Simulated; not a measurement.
# C2H9NOSi2: molecular dynamics, part 2 of 3

Aim: follow the molecule's vibrations and see whether its bonds hold. The start is relaxed first. Runs: 80 steps of 0.5 fs under a Nosé-Hoover thermostat at 1000 K; 100 steps of 0.5 fs at constant energy, with velocities drawn for 300 K; 100 steps of 0.5 fs at constant energy, with velocities drawn for 2000 K. SMILES of the start: OC([SiH3])N1C[SiH2]1.

UKS B3LYP-D4/STO-3G. Earlier steps stand in the parts before.

## Step 6: Snapshots as a file

Extended XYZ, with forces in eV/Å:

```xyz
15
time_fs=5.5 T=567 dE=0.7332
O    -0.247   -1.072   -1.884   -0.153   -0.366   -2.118
C     0.278   -0.586   -0.654    1.784    0.339    0.618
Si    0.891   -1.866    0.619    2.018   -0.293    0.264
N    -0.702    0.246    0.075   -2.220    2.873    0.531
C    -0.952    1.670   -0.654    2.326   -0.917    1.082
Si   -0.274    1.734    1.079    1.454   -1.183   -0.775
H    -1.111   -1.567   -1.688   -0.419   -0.141    0.735
H     1.139    0.018   -1.040    0.268   -0.020    0.225
H     2.234   -2.432    0.228   -1.606   -0.009   -0.080
H     1.340   -1.167    1.823   -0.792   -0.146   -0.111
H    -0.196   -2.814    0.829    0.510    0.003    0.144
H    -0.152    1.908   -1.449   -1.868   -0.181    0.780
H    -2.008    1.906   -0.799   -0.126    0.082   -0.737
H     1.183    1.932    1.222   -0.725    0.123   -0.260
H    -0.874    1.973    2.376   -0.452   -0.165   -0.298
15
time_fs=11.5 T=560 dE=0.7474
O    -0.293   -1.093   -1.924   -1.671   -1.259   -0.317
C     0.282   -0.634   -0.682    2.036    1.371    0.032
Si    0.894   -1.853    0.615   -0.542    0.551    0.626
N    -0.647    0.267    0.090   -1.741    2.061   -0.484
C    -0.894    1.647   -0.642   -2.501   -0.916    2.614
Si   -0.297    1.756    1.105    0.404   -1.606   -0.779
H    -1.107   -1.709   -1.638    1.013    0.909   -0.143
H     1.180   -0.060   -1.102   -0.511   -0.283    0.526
H     2.186   -2.293    0.349    1.228   -0.988   -0.669
H     1.114   -1.088    1.809   -0.387    0.023    0.370
H    -0.088   -2.879    0.782   -0.037   -0.418    0.176
H    -0.237    1.952   -1.388    2.089    0.525   -1.996
H    -1.935    1.883   -0.969    0.364   -0.358    0.482
H     1.103    1.938    1.222    0.767    0.484   -0.036
H    -0.861    1.899    2.437   -0.512   -0.096   -0.401
15
time_fs=17.0 T=474 dE=0.8999
O    -0.350   -1.125   -1.971    1.275    0.880    1.502
C     0.322   -0.652   -0.704   -1.486    0.795   -0.137
Si    0.897   -1.839    0.618    1.058   -1.596    1.084
N    -0.634    0.328    0.095    0.266   -1.521   -1.117
C    -0.859    1.616   -0.603    0.567    2.118   -3.326
Si   -0.310    1.761    1.122    2.345   -0.560   -0.074
H    -1.033   -1.739   -1.554   -1.000   -0.649    0.099
H     1.202   -0.122   -1.069    0.678    0.789   -0.466
H     2.289   -2.374    0.311   -1.447    0.767    0.507
H     0.804   -1.036    1.865    0.479   -0.738   -0.687
H     0.030   -3.017    0.782    0.255    0.590   -0.187
H    -0.138    1.987   -1.471   -0.891   -1.047    2.091
H    -1.851    1.788   -1.041   -0.608    0.028    0.543
H     1.155    2.066    1.209   -1.236    0.041    0.157
H    -0.997    1.800    2.386   -0.257    0.101    0.010
15
time_fs=23.0 T=350 dE=1.1159
O    -0.400   -1.153   -1.987    1.298    0.732    2.253
C     0.343   -0.642   -0.733   -0.501    1.452   -0.326
Si    0.907   -1.838    0.631   -1.855   -0.310   -0.645
N    -0.614    0.360    0.076    1.013   -3.260   -0.450
C    -0.834    1.626   -0.614   -1.972    0.744    1.088
Si   -0.306    1.758    1.138   -1.182   -1.070   -0.260
H    -1.067   -1.795   -1.530   -0.096    0.127   -0.127
H     1.273   -0.058   -1.113   -1.365   -0.713    0.036
H     2.175   -2.306    0.380    2.240   -0.126    0.055
H     0.598   -1.142    1.818    0.585    0.384    0.988
H     0.185   -3.058    0.731   -0.736   -0.393   -0.249
H    -0.051    1.855   -1.278    1.079    0.971   -2.029
H    -1.869    1.708   -0.959   -0.013    0.735   -0.515
H     0.997    2.261    1.256    1.080    0.440    0.465
H    -1.200    1.730    2.295    0.425    0.288   -0.284
15
time_fs=28.5 T=530 dE=0.8221
O    -0.422   -1.166   -1.961    0.394    0.099    1.430
C     0.334   -0.610   -0.762   -1.845   -1.414    1.213
Si    0.906   -1.844    0.639    1.265   -0.673   -0.083
N    -0.578    0.328    0.048   -0.360   -0.120   -0.216
C    -0.832    1.661   -0.627    0.848    0.502   -0.487
Si   -0.306    1.746    1.150    1.244   -0.083   -1.508
H    -1.134   -1.813   -1.542    0.643    0.751    0.009
H     1.151   -0.068   -1.217    1.148    0.633   -0.679
H     2.395   -2.188    0.508   -1.791    0.546    0.286
H     0.594   -1.203    1.938    0.449   -0.401   -0.749
H     0.178   -3.126    0.610    0.219    0.660   -0.159
H     0.028    1.893   -1.357   -1.771    0.175    0.581
H    -1.883    1.815   -0.985    0.880    0.100   -0.116
H     0.984    2.495    1.411   -1.181   -0.941   -0.068
H    -1.306    1.742    2.165   -0.142    0.165    0.546
15
time_fs=34.5 T=376 dE=1.0976
O    -0.431   -1.171   -1.908    0.696    0.441   -0.440
C     0.302   -0.597   -0.775    2.615   -0.717   -0.277
Si    0.913   -1.856    0.644   -0.825    1.153   -1.433
N    -0.548    0.293    0.012   -1.947    3.307    0.363
C    -0.820    1.709   -0.635    1.366   -0.049    0.078
Si   -0.300    1.728    1.147   -2.229   -1.205   -1.562
H    -1.150   -1.726   -1.482   -1.000   -0.567    0.694
H     1.125   -0.048   -1.387   -0.495   -0.634    1.242
H     2.297   -1.949    0.701    1.681   -0.656   -0.520
H     0.694   -1.340    1.943   -0.788    0.361    0.652
H     0.198   -3.072    0.431    0.010   -0.587    0.081
H    -0.153    2.041   -1.467    0.641   -0.491    0.837
H    -1.778    1.964   -1.052   -1.641   -0.400    0.431
H     0.760    2.537    1.586    1.368    0.268    0.191
H    -1.398    1.800    2.121    0.546   -0.223   -0.337
15
time_fs=40.0 T=514 dE=0.8773
O    -0.439   -1.177   -1.859   -1.358   -1.147   -0.231
C     0.317   -0.608   -0.780    0.668   -0.654    2.131
Si    0.919   -1.858    0.637    1.180    0.624    0.023
N    -0.557    0.323   -0.014   -1.121    2.198    0.128
C    -0.801    1.753   -0.639   -1.724   -0.324    0.286
Si   -0.309    1.704    1.129    0.687    0.584   -0.306
H    -1.231   -1.638   -1.351    0.564    0.470   -0.523
H     1.117   -0.108   -1.320    1.236    0.547   -0.266
H     2.415   -1.869    0.748   -1.176   -0.473   -0.585
H     0.605   -1.418    2.012   -0.440   -0.182   -0.859
H     0.255   -3.115    0.293    0.503    0.138    0.370
H    -0.130    2.087   -1.430    0.571   -0.059   -0.234
H    -1.878    1.965   -0.951    1.274   -0.450    0.437
H     0.778    2.534    1.745   -0.252   -1.024   -0.881
H    -1.387    1.800    2.041   -0.612   -0.248    0.510
```

Reading of run 1. Against a set 1000 K the second half averages 462 K with a spread of 90 K; 63 meV/atom has gone into potential energy, and a thermostat that acts over some 100 fs has not made it up in 40 fs. The conserved energy strays from its start by at most 0.48 meV/atom, 0.8 % of the mean kinetic energy, so a step of 0.5 fs is short enough over this time. The bonds all hold.

## Step 7: Run 2

100 steps of 0.5 fs at constant energy, with velocities drawn for 300 K, starting from the last frame of an earlier run, with new velocities. H is given a mass of 3.016 u.

Input file input.yaml:

```yaml
crystal:
  periodic: [false, false, false]
  atoms:
    - { symbol: O, position_ang: [-0.439318, -1.177387, -1.858877] }
    - { symbol: C, position_ang: [0.31701, -0.608224, -0.780144] }
    - { symbol: Si, position_ang: [0.918926, -1.857817, 0.637142] }
    - { symbol: "N", position_ang: [-0.557298, 0.322516, -0.01442] }
    - { symbol: C, position_ang: [-0.800917, 1.752956, -0.639249] }
    - { symbol: Si, position_ang: [-0.308983, 1.703995, 1.128529] }
    - { symbol: H, position_ang: [-1.231325, -1.637884, -1.351237] }
    - { symbol: H, position_ang: [1.117255, -0.108248, -1.319758] }
    - { symbol: H, position_ang: [2.415385, -1.868942, 0.748417] }
    - { symbol: H, position_ang: [0.604827, -1.417573, 2.012295] }
    - { symbol: H, position_ang: [0.25524, -3.115169, 0.293052] }
    - { symbol: H, position_ang: [-0.130266, 2.087156, -1.430074] }
    - { symbol: H, position_ang: [-1.87757, 1.965042, -0.950991] }
    - { symbol: H, position_ang: [0.778314, 2.533499, 1.74529] }
    - { symbol: H, position_ang: [-1.387187, 1.799796, 2.041413] }
magnetization:
  spin_polarized: true
basis:
  gaussian: { orbitals: STO-3G }
hamiltonian:
  xc: b3lyp
  dispersion: d4
md:
  timestep: 0.5
  n_steps: 100
  ensemble: nve
  temperature: 300.0
  initial_velocities: maxwell_boltzmann
  seed: 860730
  masses: [{ species: H, mass: 3.016 }]
```

Command:

```bash
$ dft run input.yaml --threads 1 --pin off --max-ram 2048MiB --backend cpu --events-out ev --progress --plain --runs-dir out
```

The log of the run, cut to the lines that bear on the results:

```text
Warning: RAYON_NUM_THREADS=1 ignored (pool sized by the plan → 1); use --threads N
[...]
Functional definition: B3LYP
[...]
669 factors; integrals over basis functions are off by at most 1.5e-5 eV
[...]
mean field -21254.12480387 eV, -781.0746799791 hartree, gradient 1.0e-5 eV, S^2 0.000000; 0 other end points of the search recorded, 0 dependent functions left out
[...]
reference -21254.12502879 eV, -781.0746882446 hartree; 32, 32 occupied and 15, 15 virtual orbitals, 669 factors
[...]
md step    36: t =    18.00 fs  T =   392.8 K  F+E_penalty+E_count = -21254.87957337 eV  E_kin = 0.660043 eV  conserved = -21254.21952999 eV  (23 SCF iters)
[...]
md step    47: t =    23.50 fs  T =   451.9 K  F+E_penalty+E_count = -21254.97905723 eV  E_kin = 0.759309 eV  conserved = -21254.21974860 eV  (23 SCF iters)
md step    48: t =    24.00 fs  T =   455.0 K  F+E_penalty+E_count = -21254.98447685 eV  E_kin = 0.764631 eV  conserved = -21254.21984604 eV  (23 SCF iters)
```

## Step 8: The output, continued: dynamics from the last frame of an earlier run

Output, continued, cut to the lines that bear on the results:

```text
md step    49: t =    24.50 fs  T =   456.8 K  F+E_penalty+E_count = -21254.98763781 eV  E_kin = 0.767675 eV  conserved = -21254.21996276 eV  (23 SCF iters)
[...]
md step    62: t =    31.00 fs  T =   326.0 K  F+E_penalty+E_count = -21254.76678054 eV  E_kin = 0.547863 eV  conserved = -21254.21891743 eV  (23 SCF iters)
[...]
Atom 11 at     0.002820     1.994411    -1.420085 Å, force    -0.355632    -0.082449     0.048267 eV/Å
Atom 12 at    -1.810138     2.174958    -1.087662 Å, force     0.367743    -0.050294     0.134247 eV/Å
Atom 13 at     0.964460     1.886326     1.367665 Å, force     2.137900     0.167483     0.102863 eV/Å
Atom 14 at    -1.061822     2.002722     2.302241 Å, force    -0.619532     0.245078    -0.290481 eV/Å
Dipole moment:     0.148328     0.214294     0.298245 e Å
```

It took 11 min on 1 thread of Arm Neoverse V1, shared host; peak memory 0.19 GiB.

## Step 9: What the atoms did

One step in 6; energies are changes from step 0:

```
time (fs)  T (K)  potential energy change (meV/atom)  total energy change (meV/atom)
      0.0    300                                 0.0                            0.00
      3.0    351                                -5.8                           -0.03
      6.0    376                                -8.5                           -0.01
      9.0    424                               -13.9                           -0.01
     12.0    485                               -20.8                           -0.06
     15.0    406                               -11.8                            0.00
     18.0    393                               -10.4                           -0.01
     21.0    434                               -15.1                           -0.02
     24.0    455                               -17.4                           -0.03
     27.0    415                               -12.9                           -0.04
     30.0    316                                -1.8                            0.03
     33.0    421                               -13.5                           -0.03
     36.0    489                               -21.2                           -0.07
     39.0    376                                -8.5                            0.01
     42.0    363                                -7.1                           -0.02
     45.0    366                                -7.4                           -0.03
     48.0    334                                -3.8                           -0.01
     50.0    337                                -4.2                           -0.02
```

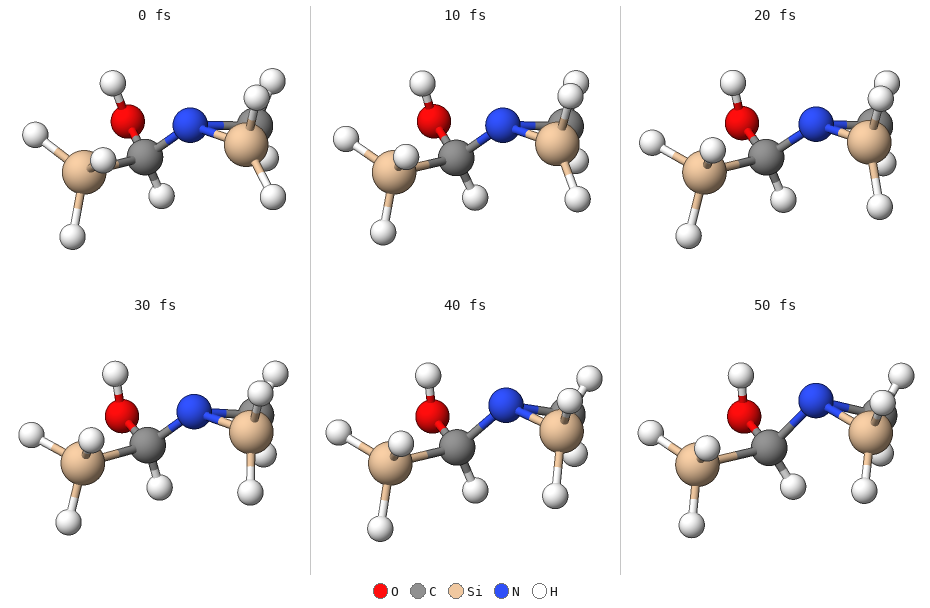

Six frames of the run, seen from a free direction. Sticks join atoms within a bonding distance in each frame.

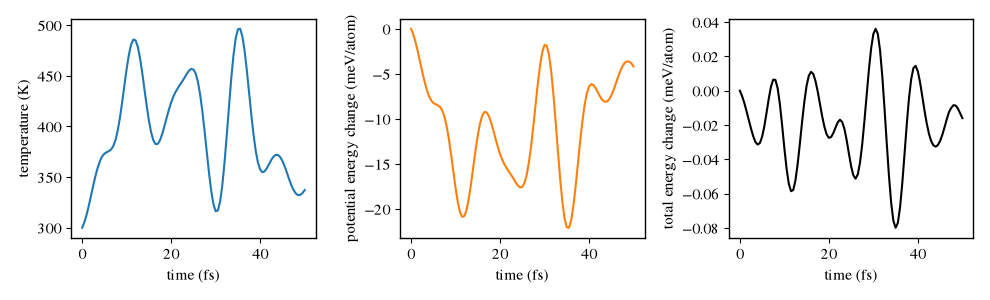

Traces against time; each panel has its own scale.

## Step 10: Snapshots as a file

Positions (Å) and forces (eV/Å):

```xyz
15
time_fs=7.0 T=381 dE=-0.1355
O    -0.434   -1.240   -1.863    1.037    0.893    0.621
C     0.313   -0.582   -0.733    1.666   -0.335   -0.563
Si    0.917   -1.864    0.636   -0.177    1.277   -1.377
N    -0.553    0.348    0.010   -1.320    2.169   -0.288
C    -0.799    1.775   -0.638    1.369   -1.135    0.472
Si   -0.321    1.722    1.143   -1.439   -0.509   -1.397
H    -1.214   -1.640   -1.356   -0.806   -0.327    0.351
H     1.148   -0.023   -1.318   -0.668   -0.920    0.923
H     2.321   -1.861    0.626    1.167   -0.424   -0.167
H     0.589   -1.544    1.983   -0.564    0.242    0.427
H     0.318   -3.066    0.204   -0.140   -1.056    0.077
H    -0.091    2.103   -1.441   -0.182   -0.343    0.621
H    -1.811    1.860   -0.975   -1.238    0.409   -0.272
H     0.790    2.447    1.594    1.363    0.294    0.268
H    -1.411    1.865    2.065   -0.067   -0.233    0.302
15
time_fs=14.5 T=420 dE=-0.2021
O    -0.409   -1.286   -1.843    0.223    0.893    1.848
C     0.351   -0.572   -0.689   -3.059   -0.625    0.496
Si    0.914   -1.853    0.613    0.428   -1.051   -0.834
N    -0.587    0.437    0.021    0.743   -2.737   -1.069
C    -0.778    1.760   -0.626   -2.149    0.398   -1.029
Si   -0.352    1.740    1.141    0.227    1.393    1.172
H    -1.260   -1.658   -1.341    0.910    0.513   -0.301
H     1.137   -0.038   -1.208    1.101    0.362   -0.549
H     2.358   -1.923    0.469   -0.121   -0.040    0.445
H     0.488   -1.645    1.989    0.126    0.234   -0.317
H     0.381   -3.140    0.137    0.195    0.541    0.425
H    -0.052    2.074   -1.381    0.318    0.097   -0.225
H    -1.835    1.808   -1.016    0.951    0.689    0.255
H     0.963    2.361    1.450   -0.774   -0.520    0.049
H    -1.441    1.896    2.135    0.881   -0.146   -0.366
15
time_fs=21.5 T=438 dE=-0.2322
O    -0.370   -1.299   -1.779    0.830    1.081   -0.010
C     0.303   -0.575   -0.643    0.506    1.117   -0.889
Si    0.918   -1.857    0.577    1.214   -1.511    0.663
N    -0.605    0.445    0.003   -0.358   -1.814    0.472
C    -0.808    1.755   -0.645    1.223    0.552    0.017
Si   -0.379    1.773    1.149    1.811   -0.048   -1.442
H    -1.226   -1.625   -1.339   -0.531   -0.097    0.433
H     1.213   -0.053   -1.136   -1.125   -0.655    0.305
H     2.397   -1.986    0.388   -1.058    0.402    0.718
H     0.408   -1.701    1.958    0.628    0.181   -0.661
H     0.458   -3.158    0.131   -0.226    0.189    0.069
H     0.008    2.054   -1.334   -0.407    0.184   -0.116
H    -1.798    1.865   -1.044   -1.014    0.584   -0.588
H     1.039    2.220    1.335   -1.229   -0.230    0.328
H    -1.357    1.902    2.168   -0.262    0.067    0.700
15
time_fs=28.5 T=354 dE=-0.0909
O    -0.319   -1.286   -1.712   -1.669   -0.368   -1.483
C     0.266   -0.551   -0.619    1.882   -0.934    0.961
Si    0.938   -1.883    0.549   -0.883   -0.167    0.229
N    -0.637    0.402   -0.002   -2.114    1.874    1.120
C    -0.819    1.770   -0.668   -0.442    0.030    0.119
Si   -0.384    1.805    1.138   -1.359   -1.744   -1.760
H    -1.225   -1.587   -1.300    0.473    0.206   -0.246
H     1.178   -0.126   -1.050    0.518    0.883   -0.709
H     2.324   -1.995    0.410    1.440    0.305    0.365
H     0.413   -1.727    1.854    0.198    0.227    1.013
H     0.499   -3.158    0.134   -0.572   -0.713   -0.399
H     0.025    2.063   -1.318   -0.230    0.114   -0.284
H    -1.831    2.003   -1.123    1.037   -0.308    0.547
H     0.976    2.053    1.274    1.467    0.604    0.713
H    -1.284    1.914    2.277    0.254   -0.007   -0.185
15
time_fs=35.5 T=496 dE=-0.3312
O    -0.302   -1.277   -1.686   -0.439    0.148   -1.356
C     0.292   -0.550   -0.568    0.689    0.367   -0.377
Si    0.949   -1.916    0.528    0.223   -1.058    1.244
N    -0.729    0.404    0.024   -0.530    0.431   -0.278
C    -0.831    1.788   -0.685    0.568    0.117    0.281
Si   -0.401    1.813    1.101    0.980   -0.797    0.631
H    -1.196   -1.534   -1.277   -0.579   -0.186    0.097
H     1.188   -0.087   -1.049   -0.202    0.638    0.122
H     2.402   -1.955    0.493   -0.232    0.109    0.102
H     0.458   -1.722    1.869    0.214   -0.057    0.271
H     0.468   -3.231    0.088    0.105    0.609    0.036
H     0.005    2.086   -1.340    0.065   -0.247   -0.090
H    -1.773    2.106   -1.147   -0.429   -0.343    0.211
H     1.050    1.959    1.309   -0.699    0.270    0.097
H    -1.182    1.926    2.361    0.267    0.000   -0.992
15
time_fs=43.0 T=370 dE=-0.1186
O    -0.305   -1.263   -1.696   -0.372    0.584    0.499
C     0.340   -0.536   -0.531   -1.691    0.820   -1.580
Si    0.965   -1.967    0.529    1.229    0.692    2.156
N    -0.846    0.420    0.041    1.527   -1.401   -1.383
C    -0.825    1.811   -0.692   -0.532    0.406   -0.269
Si   -0.403    1.806    1.069    2.486   -0.102    0.887
H    -1.222   -1.492   -1.252    0.561    0.157   -0.368
H     1.180    0.055   -1.031   -0.669   -0.295    0.691
H     2.460   -1.901    0.594   -1.186   -0.348   -0.329
H     0.539   -1.729    1.926    0.074   -0.385   -0.702
H     0.444   -3.232    0.039    0.200    0.224    0.065
H    -0.006    2.070   -1.380    0.204   -0.401   -0.032
H    -1.774    2.164   -1.136   -0.043   -0.360    0.360
H     1.046    1.910    1.363   -0.788    0.119   -0.387
H    -1.051    1.944    2.319   -1.000    0.290    0.391
15
time_fs=50.0 T=337 dE=-0.0627
O    -0.310   -1.232   -1.700    0.723    0.801   -0.222
C     0.321   -0.501   -0.547   -2.348   -1.186    0.561
Si    0.995   -2.003    0.562   -1.375    2.409   -0.443
N    -0.907    0.397    0.015    1.731   -0.040   -0.576
C    -0.826    1.842   -0.702   -0.456   -0.645    0.054
Si   -0.370    1.796    1.055   -1.329   -0.691    0.502
H    -1.210   -1.444   -1.262   -0.266   -0.022    0.028
H     1.098    0.171   -0.931    0.666    0.055   -0.386
H     2.378   -1.898    0.642    1.674   -0.331   -0.401
H     0.620   -1.789    1.905   -0.637   -0.174    0.913
H     0.451   -3.199    0.002    0.085   -0.455   -0.027
H     0.003    1.994   -1.420   -0.356   -0.082    0.048
H    -1.810    2.175   -1.088    0.368   -0.050    0.134
H     0.965    1.886    1.368    2.138    0.168    0.103
H    -1.062    2.003    2.302   -0.620    0.245   -0.290
```

Reading of run 2. The temperature starts at 300 K and averages 386 K in the second half, where it ranges from 316 to 496 K; the start was no minimum (force components up to 2.2 eV/Å), and the potential energy that it sheds (10 meV/atom) turns into motion, which in so few atoms is no thermal temperature. The total energy strays from its start by at most 0.08 meV/atom, 0.2 % of the mean kinetic energy, which is good for a step of 0.5 fs. The bonding pattern survives the run.

## Step 11: Run 3

100 steps of 0.5 fs at constant energy, with velocities drawn for 2000 K, starting from the last frame of an earlier run, with new velocities. H is given a mass of 10 u.

Input file input.yaml:

```yaml
crystal:
  periodic: [false, false, false]
  atoms:
    - { symbol: O, position_ang: [-0.310135, -1.231567, -1.700075] }
    - { symbol: C, position_ang: [0.321, -0.500762, -0.546876] }
    - { symbol: Si, position_ang: [0.994974, -2.003161, 0.561747] }
    - { symbol: "N", position_ang: [-0.907066, 0.396535, 0.014772] }
    - { symbol: C, position_ang: [-0.826408, 1.842089, -0.701665] }
    - { symbol: Si, position_ang: [-0.370169, 1.795463, 1.054867] }
    - { symbol: H, position_ang: [-1.210217, -1.443879, -1.262194] }
    - { symbol: H, position_ang: [1.097633, 0.171239, -0.93068] }
    - { symbol: H, position_ang: [2.378226, -1.8978, 0.641628] }
    - { symbol: H, position_ang: [0.619613, -1.789421, 1.904755] }
    - { symbol: H, position_ang: [0.450455, -3.198467, 0.00238] }
    - { symbol: H, position_ang: [0.00282, 1.994411, -1.420085] }
    - { symbol: H, position_ang: [-1.810138, 2.174958, -1.087662] }
    - { symbol: H, position_ang: [0.96446, 1.886326, 1.367665] }
    - { symbol: H, position_ang: [-1.061822, 2.002722, 2.302241] }
magnetization:
  spin_polarized: true
basis:
  gaussian: { orbitals: STO-3G }
hamiltonian:
  xc: b3lyp
  dispersion: d4
md:
  timestep: 0.5
  n_steps: 100
  ensemble: nve
  temperature: 2000.0
  initial_velocities: maxwell_boltzmann
  seed: 595346
  masses: [{ species: H, mass: 10.0 }]
```

Command:

```bash
$ dft run input.yaml --threads 1 --pin off --max-ram 2048MiB --backend cpu --events-out ev --progress --plain --runs-dir out
```

The log of the run, cut to the lines that bear on the results:

```text
Warning: RAYON_NUM_THREADS=1 ignored (pool sized by the plan → 1); use --threads N
[...]
Functional definition: B3LYP
[...]
670 factors; integrals over basis functions are off by at most 1.3e-5 eV
[...]
mean field -21254.19030480 eV, -781.0770870939 hartree, gradient 1.2e-5 eV, S^2 0.000000; 0 other end points of the search recorded, 0 dependent functions left out
[...]
reference -21254.19052535 eV, -781.0770951987 hartree; 32, 32 occupied and 15, 15 virtual orbitals, 670 factors
[...]
md step    36: t =    18.00 fs  T =  1131.6 K  F+E_penalty+E_count = -21253.32654638 eV  E_kin = 1.901501 eV  conserved = -21251.42504557 eV  (32 SCF iters)
[...]
md step    47: t =    23.50 fs  T =   946.4 K  F+E_penalty+E_count = -21253.01483381 eV  E_kin = 1.590331 eV  conserved = -21251.42450309 eV  (32 SCF iters)
md step    48: t =    24.00 fs  T =   924.5 K  F+E_penalty+E_count = -21252.97793424 eV  E_kin = 1.553520 eV  conserved = -21251.42441423 eV  (32 SCF iters)
```

## Step 12: More of the same log: dynamics from the last frame of an earlier run

Output, continued, cut to the lines that bear on the results:

```text
md step    49: t =    24.50 fs  T =   906.3 K  F+E_penalty+E_count = -21252.94725454 eV  E_kin = 1.522896 eV  conserved = -21251.42435818 eV  (32 SCF iters)
[...]
md step    62: t =    31.00 fs  T =   916.7 K  F+E_penalty+E_count = -21252.96537514 eV  E_kin = 1.540401 eV  conserved = -21251.42497366 eV  (26 SCF iters)
[...]
Atom 11 at    -0.194435     1.977017    -1.603845 Å, force    -0.027495    -0.506387     0.713913 eV/Å
Atom 12 at    -1.873715     1.827325    -0.835716 Å, force     0.581465     0.916029    -0.642403 eV/Å
Atom 13 at     1.181865     2.181551     1.111738 Å, force    -0.651162    -0.047305     0.206403 eV/Å
Atom 14 at    -1.044656     1.660133     2.217445 Å, force     0.602916     1.473538    -0.876241 eV/Å
Dipole moment:     0.104267     0.429714     0.373191 e Å
```

It took 11 min on 1 thread of Arm Neoverse V1, shared host; peak memory 0.19 GiB.

(Part 2 of 3 ends here.)
